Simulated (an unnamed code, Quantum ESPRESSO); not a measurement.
# H (I4/mmm): phonons by linear response, part 2 of 4

How does H (I4/mmm) vibrate, and is this structure a minimum?

Quantum ESPRESSO 7.5; DFT LDA, scalar-relativistic, plane waves, GBRV ultrasoft pseudopotentials.

So far. Step 2 (A probe with smearing): A gap of 8.3 eV opens on this mesh, so the crystal is taken as an insulator; the start stands at 1.7 GPa. Step 4 (Self-consistent run for the response): The cell stands at -0.002 GPa, close enough for phonons. The relaxed cell has a = 2.813, c = 3.863 Å (conventional setting).

### Step 5. Linear response on the mesh

Linear response treats each wavevector in the unit cell, with no supercell; the 4×4×4 mesh fixes the range of the force constants to be had.

Input file ph.in:

```
phonons
&inputph
   prefix = 'x'
   outdir = './tmp'
   fildyn = 'x.dyn'
   tr2_ph = 1.0d-18
   epsil = .true.
   ldisp = .true.
   nq1 = 4
   nq2 = 4
   nq3 = 4
/
```

On the command line:

```console
$ OMP_NUM_THREADS=1 mpirun -n 2 ph.x -nk 2 -in ph.in > ph.out
```

Numbers of over 12 decimals in the logs are rounded to 6 here.

The program printed:

```text
[banners, grids, parts of the stress and lines that vanish by symmetry left out]
[banner, memory and clock lines left out]
Program PHONON v.7.5

[...]
Exchange-correlation= PZ
                           (   1   1   0   0   0   0   0)
[...]
(  13 q-points):
[...]
kinetic-energy cut-off    =      40.0000  Ry
     charge density cut-off    =     240.0000  Ry
     convergence threshold     =      1.0E-18
[...]
Exchange-correlation= PZ
                           (   1   1   0   0   0   0   0)
[...]
q = (   0.0000000   0.0000000   0.0000000 )
     17 Sym.Ops. (with q -> -q+G )
     G cutoff =  166.8448  (   6453 G-vectors)     FFT grid: ( 25, 25, 25)
     G cutoff =  111.2299  (   3551 G-vectors)  smooth grid: ( 24, 24, 24)
     number of k points=    59
[...]
Mode symmetry, D_4h(4/mmm) point group:
[...]
Dielectric constant
[...]
End of electric fields calculation
          Dielectric constant in cartesian axis
          (       1.896387155      -0.000000000      -0.000000000 )
          (      -0.000000000       1.896387155      -0.000000000 )
          (      -0.000000000      -0.000000000       2.329043508 )
          Effective charges (d Force / dE) in cartesian axis without acoustic sum rule applied (asr)
           atom    1  H     Mean Z*:        0.00000
      Ex  (        0.00000        0.00000        0.00000 )
      Ey  (        0.00000        0.00000        0.00000 )
      Ez  (        0.00000        0.00000        0.00001 )
           atom    2  H     Mean Z*:        0.00000
      Ex  (        0.00000        0.00000        0.00000 )
      Ey  (        0.00000        0.00000        0.00000 )
      Ez  (        0.00000        0.00000        0.00001 )
          Effective charges Sum: Mean:        0.00001
[...]
Effective charges (d Force / dE) in cartesian axis with asr applied:
           atom    1  H     Mean Z*:        0.00000
[...]
atom    2  H     Mean Z*:       -0.00000
[...]
Representation #   1 mode #   1
[...]
End of self-consistent calculation
     Convergence has been achieved
     Representation #   2 modes #   2   3
[...]
End of self-consistent calculation
     Convergence has been achieved
     Representation #   3 mode #   4
[...]
End of self-consistent calculation
     Convergence has been achieved
     Representation #   4 modes #   5   6
[...]
End of self-consistent calculation
     Convergence has been achieved
[...]
Dielectric constant in cartesian axis
          (       1.896387155      -0.000000000      -0.000000000 )
          (      -0.000000000       1.896387155      -0.000000000 )
          (      -0.000000000      -0.000000000       2.329043508 )
          Effective charges (d Force / dE) in cartesian axis without acoustic sum rule applied (asr)
           atom    1  H     Mean Z*:        0.00000
      Ex  (        0.00000        0.00000        0.00000 )
      Ey  (        0.00000        0.00000        0.00000 )
      Ez  (        0.00000        0.00000        0.00001 )
           atom    2  H     Mean Z*:        0.00000
      Ex  (        0.00000        0.00000        0.00000 )
      Ey  (        0.00000        0.00000        0.00000 )
      Ez  (        0.00000        0.00000        0.00001 )
          Effective charges Sum: Mean:        0.00001
[...]
Effective charges (d Force / dE) in cartesian axis with asr applied:
           atom    1  H     Mean Z*:        0.00000
[...]
atom    2  H     Mean Z*:       -0.00000
[...]
Effective charges (d P / du) in cartesian axis
[...]
q = (    0.000000000   0.000000000   0.000000000 )
[...]
freq (    1) =      -0.219054 [THz] =      -7.306845 [cm-1]
     freq (    2) =      -0.219054 [THz] =      -7.306845 [cm-1]
     freq (    3) =       0.187205 [THz] =       6.244482 [cm-1]
     freq (    4) =       6.260762 [THz] =     208.836532 [cm-1]
     freq (    5) =       6.260762 [THz] =     208.836532 [cm-1]
     freq (    6) =     123.600717 [THz] =    4122.876139 [cm-1]
[...]
Mode symmetry, D_4h(4/mmm) point group:
     freq (   1-   2) =         -7.3  [cm-1]   --> E_u  X_5' M_5'  I
     freq (   3-   3) =          6.2  [cm-1]   --> A_2u X_4' M_4'  I
     freq (   4-   5) =        208.8  [cm-1]   --> E_g  X_5  M_5   R
     freq (   6-   6) =       4122.9  [cm-1]   --> A_1g X_1  M_1   R
[...]
Mode symmetry, C_2v (mm2)  point group:
[...]
Representation #   1 mode #   1
[...]
Convergence has been achieved
     Representation #   2 mode #   2
[...]
Convergence has been achieved
[...]
Convergence has been achieved
[...]
Convergence has been achieved
[...]
Convergence has been achieved
[...]
Convergence has been achieved
[...]
q = (    0.246414084   0.246414084   0.000000000 )
[...]
freq (    1) =      -0.581207 [THz] =     -19.386968 [cm-1]
     freq (    2) =       5.771535 [THz] =     192.517700 [cm-1]
     freq (    3) =       6.129316 [THz] =     204.451970 [cm-1]
     freq (    4) =       7.160365 [THz] =     238.844073 [cm-1]
     freq (    5) =       7.977388 [THz] =     266.097011 [cm-1]
     freq (    6) =     123.984876 [THz] =    4135.690299 [cm-1]
[...]
Mode symmetry, C_2v (mm2)  point group:
     freq (   1-   1) =        -19.4  [cm-1]   --> B_2  D_4  S_4
     freq (   2-   2) =        192.5  [cm-1]   --> B_1  D_3  S_3
     freq (   3-   3) =        204.5  [cm-1]   --> B_2  D_4  S_4
     freq (   4-   4) =        238.8  [cm-1]   --> A_1  D_1  S_1
     freq (   5-   5) =        266.1  [cm-1]   --> A_2  D_2  S_2
     freq (   6-   6) =       4135.7  [cm-1]   --> A_1  D_1  S_1
[...]
Mode symmetry, D_2h (mmm)  point group:
[...]
Convergence has been achieved
[...]
Convergence has been achieved
[...]
Convergence has been achieved
[...]
Convergence has been achieved
[...]
q = (   -0.492828168  -0.492828168   0.000000000 )
[...]
freq (    1) =      -6.100967 [THz] =    -203.506357 [cm-1]
     freq (    2) =       7.919685 [THz] =     264.172251 [cm-1]
[...]
Mode symmetry, D_2h (mmm)  point group:
     freq (   1-   1) =       -203.5  [cm-1]   --> B_2g
     freq (   2-   2) =        264.2  [cm-1]   --> B_2u
     freq (   3-   3) =        273.5  [cm-1]   --> B_1u
     freq (   4-   4) =        315.1  [cm-1]   --> B_3g
     freq (   5-   5) =        331.6  [cm-1]   --> B_3u
     freq (   6-   6) =       4148.5  [cm-1]   --> A_g
[...]
Mode symmetry, C_s (m)     point group:
[...]
q = (    0.246414084   0.000000000   0.179426342 )
[...]
Mode symmetry, C_s (m)     point group:
     freq (   1-   1) =        137.3  [cm-1]   --> A''
     freq (   2-   2) =        140.0  [cm-1]   --> A'
     freq (   3-   3) =        155.9  [cm-1]   --> A''
     freq (   4-   4) =        240.8  [cm-1]   --> A'
     freq (   5-   5) =        258.4  [cm-1]   --> A'
     freq (   6-   6) =       4136.1  [cm-1]   --> A'
[...]
Mode symmetry, C_1 (1)     point group:
[...]
q = (    0.492828168   0.246414084   0.179426342 )
[...]
Mode symmetry, C_1 (1)     point group:
     freq (   1-   1) =        -89.3  [cm-1]   --> A
     freq (   2-   2) =        228.9  [cm-1]   --> A
     freq (   3-   3) =        247.8  [cm-1]   --> A
     freq (   4-   4) =        264.0  [cm-1]   --> A
     freq (   5-   5) =        318.8  [cm-1]   --> A
     freq (   6-   6) =       4148.4  [cm-1]   --> A
[...]
Mode symmetry, C_2h (2/m)  point group:
[...]
q = (   -0.492828168  -0.000000000  -0.358852684 )
[...]
Mode symmetry, C_2h (2/m)  point group:
     freq (   1-   1) =         70.4  [cm-1]   --> B_g
     freq (   2-   2) =        191.9  [cm-1]   --> A_u
     freq (   3-   3) =        198.2  [cm-1]   --> B_u
     freq (   4-   4) =        280.1  [cm-1]   --> A_g
     freq (   5-   5) =        337.1  [cm-1]   --> B_u
     freq (   6-   6) =       4148.2  [cm-1]   --> A_g
[...]
Mode symmetry, C_s (m)     point group:
[...]
q = (   -0.246414084   0.246414084  -0.358852684 )
[...]
Mode symmetry, C_s (m)     point group:
     freq (   1-   1) =        136.0  [cm-1]   --> A''
     freq (   2-   2) =        188.9  [cm-1]   --> A'
     freq (   3-   3) =        208.6  [cm-1]   --> A'
     freq (   4-   4) =        246.5  [cm-1]   --> A''
     freq (   5-   5) =        303.7  [cm-1]   --> A'
     freq (   6-   6) =       4149.2  [cm-1]   --> A'
[...]
Mode symmetry, D_2d (-42m) point group:
[...]
Representation #   3 modes #   3   4
[...]
Representation #   4 modes #   5   6
[...]
q = (    0.492828168   0.492828168   0.358852684 )
[...]
Mode symmetry, D_2d (-42m) point group:
     freq (   1-   2) =        177.2  [cm-1]   --> E    X_5  W_3
     freq (   3-   3) =        261.3  [cm-1]   --> B_2  X_3  W_2
     freq (   4-   5) =        293.7  [cm-1]   --> E    X_5  W_3
     freq (   6-   6) =       4147.4  [cm-1]   --> A_1  X_1  W_1
[...]
Mode symmetry, C_4v (4mm)  point group:
[...]
Representation #   3 modes #   3   4
[...]
Representation #   4 modes #   5   6
[...]
Convergence has been achieved
[...]
q = (    0.000000000   0.000000000   0.358852684 )
[...]
freq (    5) =       7.647344 [THz] =     255.087942 [cm-1]
     freq (    6) =     124.531476 [THz] =    4153.922928 [cm-1]
[...]
Mode symmetry, C_4v (4mm)  point group:
     freq (   1-   2) =         78.8  [cm-1]   --> E    G_5 D_5
     freq (   3-   4) =        196.3  [cm-1]   --> E    G_5 D_5
     freq (   5-   5) =        255.1  [cm-1]   --> A_1  G_1 D_1
     freq (   6-   6) =       4153.9  [cm-1]   --> A_1  G_1 D_1
[...]
Mode symmetry, C_s (m)     point group:
[...]
Convergence has been achieved
[...]
Convergence has been achieved
[...]
Convergence has been achieved
[...]
Convergence has been achieved
[...]
Convergence has been achieved
[...]
q = (   -0.985656335  -0.246414084  -0.179426342 )
[...]
freq (    1) =      -3.715068 [THz] =    -123.921332 [cm-1]
     freq (    2) =       2.480810 [THz] =      82.750922 [cm-1]
     freq (    3) =       7.018631 [THz] =     234.116337 [cm-1]
     freq (    4) =       7.684669 [THz] =     256.332960 [cm-1]
[...]
Mode symmetry, C_s (m)     point group:
     freq (   1-   1) =       -123.9  [cm-1]   --> A''
     freq (   2-   2) =         82.8  [cm-1]   --> A'
     freq (   3-   3) =        234.1  [cm-1]   --> A''
     freq (   4-   4) =        256.3  [cm-1]   --> A'
     freq (   5-   5) =        327.5  [cm-1]   --> A'
     freq (   6-   6) =       4165.6  [cm-1]   --> A'
[...]
Mode symmetry, C_2v (mm2)  point group:
[...]
q = (    0.000000000   0.492828168   0.000000000 )
[...]
Mode symmetry, C_2v (mm2)  point group:
     freq (   1-   1) =         48.3  [cm-1]   --> A_2  D_2  S_2
     freq (   2-   2) =        162.3  [cm-1]   --> B_2  D_4  S_4
     freq (   3-   3) =        185.7  [cm-1]   --> B_1  D_3  S_3
     freq (   4-   4) =        265.2  [cm-1]   --> B_2  D_4  S_4
     freq (   5-   5) =        300.0  [cm-1]   --> A_1  D_1  S_1
     freq (   6-   6) =       4149.7  [cm-1]   --> A_1  D_1  S_1
[...]
Mode symmetry, C_2v (mm2)  point group:
[...]
q = (   -0.739242251  -0.246414084   0.000000000 )
[...]
Mode symmetry, C_2v (mm2)  point group:
     freq (   1-   1) =       -196.6  [cm-1]   --> A_2  D_2  S_2
     freq (   2-   2) =        172.9  [cm-1]   --> B_1  D_3  S_3
     freq (   3-   3) =        259.1  [cm-1]   --> A_1  D_1  S_1
     freq (   4-   4) =        300.0  [cm-1]   --> B_2  D_4  S_4
     freq (   5-   5) =        310.8  [cm-1]   --> B_1  D_3  S_3
     freq (   6-   6) =       4164.4  [cm-1]   --> A_1  D_1  S_1
[...]
Mode symmetry, D_4h(4/mmm) point group:
[...]
Representation #   1 mode #   1
[...]
Representation #   2 modes #   2   3
[...]
Representation #   3 mode #   4
[...]
End of self-consistent calculation
     Convergence has been achieved
     Representation #   4 modes #   5   6
[...]
End of self-consistent calculation
     Convergence has been achieved
[...]
q = (   -0.985656335  -0.985656335  -0.717705368 )
[...]
freq (    5) =      10.356501 [THz] =     345.455696 [cm-1]
     freq (    6) =     125.384927 [THz] =    4182.390970 [cm-1]
[...]
Mode symmetry, D_4h(4/mmm) point group:
     freq (   1-   2) =       -189.5  [cm-1]   --> E_g  X_5  M_5
     freq (   3-   4) =        271.5  [cm-1]   --> E_u  X_5' M_5'
     freq (   5-   5) =        345.5  [cm-1]   --> A_2u X_4' M_4'
     freq (   6-   6) =       4182.4  [cm-1]   --> A_1g X_1  M_1
```

Read from the output:

```yaml
miss_of_the_charge_sum_rule: 2.00e-5 e
largest_acoustic_frequency_at_the_zone_centre_before_the_sum_rule: -7.31 cm⁻¹
highest_optical_zone_centre_mode_no_lo_to_term: 4123 cm⁻¹
lowest_optical_zone_centre_mode: 208.8 cm⁻¹
mean_high_frequency_dielectric_constant: 2.041
lowest_mode_on_the_q_mesh_acoustic_ones_at_the_zone_centre_apart: -203.5 cm⁻¹
```

Frequencies (cm⁻¹) at each irreducible wavevector; negative means imaginary. Frequencies by wavevector:

| q (fractions) | star | mode 1 | mode 2 | mode 3 | mode 4 | mode 5 | mode 6 |
| --- | --- | --- | --- | --- | --- | --- | --- |
| 0 0 0 | 1 | -7.31 | -7.31 | 6.24 | 208.8 | 208.8 | 4123 |
| 0 0 0.25 | 4 | -19.39 | 192.5 | 204.4 | 238.8 | 266.1 | 4136 |
| 0 0 -0.5 | 2 | -203.5 | 264.2 | 273.5 | 315.1 | 331.6 | 4149 |
| 0 0.25 0 | 8 | 137.3 | 140 | 155.9 | 240.8 | 258.4 | 4136 |
| 0 0.25 0.25 | 16 | -89.34 | 228.9 | 247.8 | 264 | 318.9 | 4148 |
| 0 -0.5 0 | 4 | 70.37 | 191.9 | 198.2 | 280.1 | 337.1 | 4148 |
| 0 -0.5 0.25 | 8 | 136 | 188.9 | 208.6 | 246.5 | 303.7 | 4149 |
| 0.25 0.25 0.25 | 2 | 177.2 | 177.2 | 261.3 | 293.7 | 293.7 | 4147 |
| 0.25 0.25 -0.25 | 2 | 78.81 | 78.81 | 196.2 | 196.2 | 255.1 | 4154 |
| 0.25 -0.5 -0.5 | 8 | -123.9 | 82.75 | 234.1 | 256.3 | 327.5 | 4166 |
| 0.25 -0.25 0.25 | 4 | 48.29 | 162.3 | 185.7 | 265.2 | 300 | 4150 |
| 0.25 -0.25 -0.5 | 4 | -196.6 | 172.9 | 259.1 | 299.9 | 310.8 | 4164 |
| -0.5 -0.5 -0.5 | 1 | -189.5 | -189.5 | 271.5 | 271.5 | 345.5 | 4182 |

The Born charge (rows field, columns displacement), before the sum rule vanishes on all sites.

High-frequency dielectric tensor:

```
1.90 0.00 0.00
0.00 1.90 0.00
0.00 0.00 2.33
```

The acoustic modes at Γ come out as far as 7.3 cm⁻¹ from zero, where they should vanish, a small numerical error; the Born charges miss their sum rule by 2.0e-5 e, which is good.

### Step 6. Force constants in real space

The dynamical matrices of the mesh are Fourier-transformed to force constants in real space, after the long-range dipole part is taken out.

Input file q2r.in:

```
&input
   fildyn = 'x.dyn'
   zasr = 'simple'
   flfrc = 'x.fc'
/
```

On the command line:

```console
$ q2r.x < q2r.in > q2r.out
```

The program printed:

```text
[banners, grids, parts of the stress and lines that vanish by symmetry left out]
[banner, memory and clock lines left out]
Program Q2R v.7.5

  reading grid info from file x.dyn0

  reading force constants from file x.dyn1
 macroscopic fields = T
   1.89639  -0.00000  -0.00000
  -0.00000   1.89639  -0.00000
[...]
na=            1
[...]
na=            2
[...]
0.00000   0.00000   0.00000
   0.00000   0.00000   0.00001
  alpha Ewald:   0.695187
  nqs=            1
 q=   0.00000000  0.00000000  0.00000000
  reading force constants from file x.dyn2
  alpha Ewald:   0.695187
  nqs=            4
 q=   0.24641408  0.24641408  0.00000000
[...]
reading force constants from file x.dyn12
  alpha Ewald:   0.695187
  nqs=            4
[...]
q=   0.73924225  0.24641408 -0.00000000
  reading force constants from file x.dyn13
  alpha Ewald:   0.695187
  nqs=            1
 q=  -0.98565634 -0.98565634 -0.71770537

      q-space grid ok, #points =   64

      fft-check success (sum of imaginary terms < 10^-12)
```

### Step 7. Interpolated phonon bands

From the force constants any wavevector is cheap; points of the mesh come back as solved, but for the sum rule and, in polar crystals, the LO-TO term at Γ; the rest is interpolation.

Input file matdyn.in:

```
&input
   asr = 'simple'
   flfrc = 'x.fc'
   flfrq = 'x.freq'
   flvec = 'x.modes'
   q_in_band_form = .true.
   q_in_cryst_coord = .true.
/
13
  0.0000000   0.0000000   0.0000000  12  ! GAMMA
 -0.0000000   0.0000000   0.5000000  12  ! X
  0.2500000   0.2500000   0.2500000  12  ! P
  0.0000000   0.5000000   0.0000000  12  ! N
  0.0000000   0.0000000   0.0000000  12  ! GAMMA
  0.5000000   0.5000000  -0.5000000  12  ! M
  0.3825505   0.6174495  -0.3825505   1  ! S
 -0.3825505   0.3825505   0.3825505  12  ! S_0
  0.0000000   0.0000000   0.0000000   1  ! GAMMA
 -0.0000000   0.0000000   0.5000000  12  ! X
 -0.2651010   0.2651010   0.5000000   1  ! R
  0.5000000   0.5000000  -0.2651010  12  ! G
  0.5000000   0.5000000  -0.5000000   1  ! M
```

On the command line:

```console
$ matdyn.x -in matdyn.in > matdyn.out
```

The program printed:

```text
[banner, memory and clock lines left out]
Program MATDYN v.7.5

 mass for atomic type   1 not given; uses mass from file x.fc
```

Read from the output:

| Quantity | Value |
| --- | --- |
| lowest frequency on the path | -203.4 cm⁻¹ |

Matdyn.x, sum rule simple. Phonon branches along the path, in cm⁻¹:

| point | branch 1 | branch 2 | branch 3 | branch 4 | branch 5 | branch 6 |
| --- | --- | --- | --- | --- | --- | --- |
| Γ | 0 | 0 | 0 | 209 | 209 | 4123 |
| X | -203 | 264 | 273 | 315 | 332 | 4148 |
| P | 177 | 177 | 261 | 294 | 294 | 4147 |
| N | 71 | 192 | 198 | 280 | 337 | 4148 |
| Γ | 0 | 0 | 0 | 209 | 209 | 4123 |
| M | -189 | -189 | 272 | 272 | 345 | 4182 |
| S | -153 | -127 | 253 | 293 | 325 | 4173 |
| jump to S0 | -153 | -127 | 253 | 293 | 325 | 4173 |
| Γ | 0 | 0 | 0 | 209 | 209 | 4123 |
| jump to X | -203 | 264 | 273 | 315 | 332 | 4148 |
| R | -196 | 155 | 260 | 298 | 314 | 4166 |
| jump to G | -196 | 155 | 260 | 298 | 314 | 4166 |
| M | -189 | -189 | 272 | 272 | 345 | 4182 |

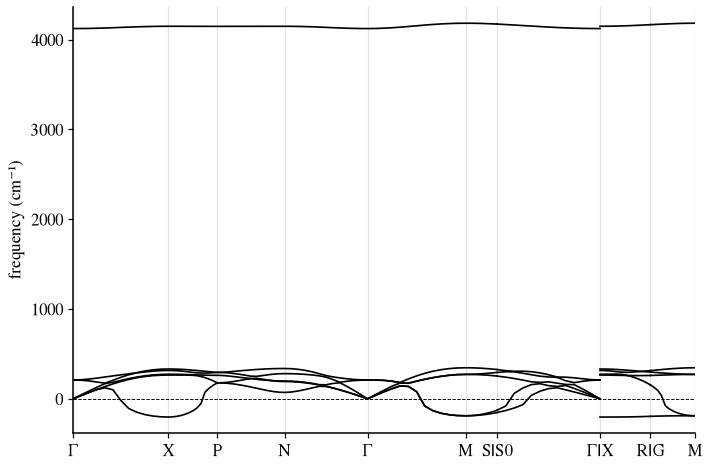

Phonon branches along the path.

The path dips to 203i cm⁻¹.

### Step 8. Sums over the zone

Sums over the zone need many more wavevectors than were solved, so the interpolation is sampled on a dense mesh.

Input file matdyn.in:

```
&input
   asr = 'simple'
   flfrc = 'x.fc'
   dos = .true.
   fldos = 'x.dos'
   nk1 = 20
   nk2 = 20
   nk3 = 23
   deltaE = 1.0
/
```

On the command line:

```console
$ matdyn.x -in matdyn.in > matdyn.out
```

The program printed:

```text
[banner, memory and clock lines left out]
Program MATDYN v.7.5

 mass for atomic type   1 not given; uses mass from file x.fc
```

Numbers from this step:

```yaml
share_of_modes_beyond_3i_cm_minus1_on_the_dense_interpolated_mesh: 0.0901
```

The phonon density of states has structure finer than the step of the table below, so its rows give means over 250 cm⁻¹, whole bins alone (the curve runs from -203 to 4176 cm⁻¹). Peaks (cm⁻¹: height): 260.6: 0.0279, 318.6: 0.0225, 4146.6: 0.0285.

Tetrahedra. Table of phonon density of states by wavenumber; means over each step:

| wavenumber (cm⁻¹) | phonon density of states (1/cm⁻¹/cell) |
| --- | --- |
| 0 | 0.00292 |
| 250 | 0.0159 |
| 500 | 4.0e-6 |
| 750 | 0 |
| 1000 | 0 |
| 1250 | 0 |
| 1500 | 0 |
| 1750 | 0 |
| 2000 | 0 |
| 2250 | 0 |
| 2500 | 0 |
| 2750 | 0 |
| 3000 | 0 |
| 3250 | 0 |
| 3500 | 0 |
| 3750 | 0 |
| 4000 | 5.3e-4 |

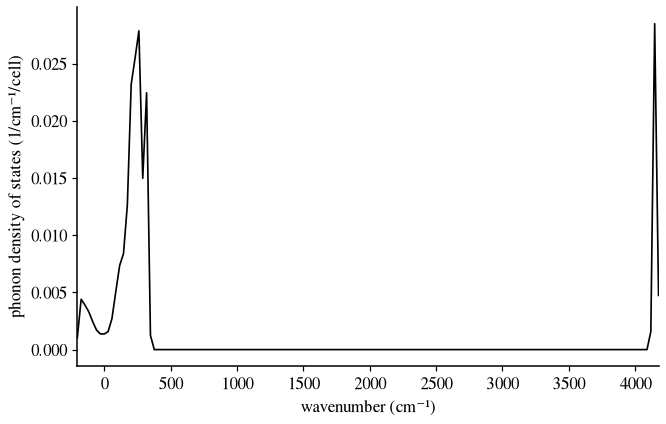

Phonon density of states, plotted against wavenumber.

(Continued in part 3 of 4.)

[Host names and launcher messages were left out of these logs when they were recorded.]

[Logs are printed without paths, hosts, clocks, repeated set-up lines and the standing remarks that a program may print on its own settings, such as how far it seeks lower states.]

[Hosts, paths, dates, database ids (printed as entryN), source tags and the programs' standing remarks are cut or masked in the printed files.]
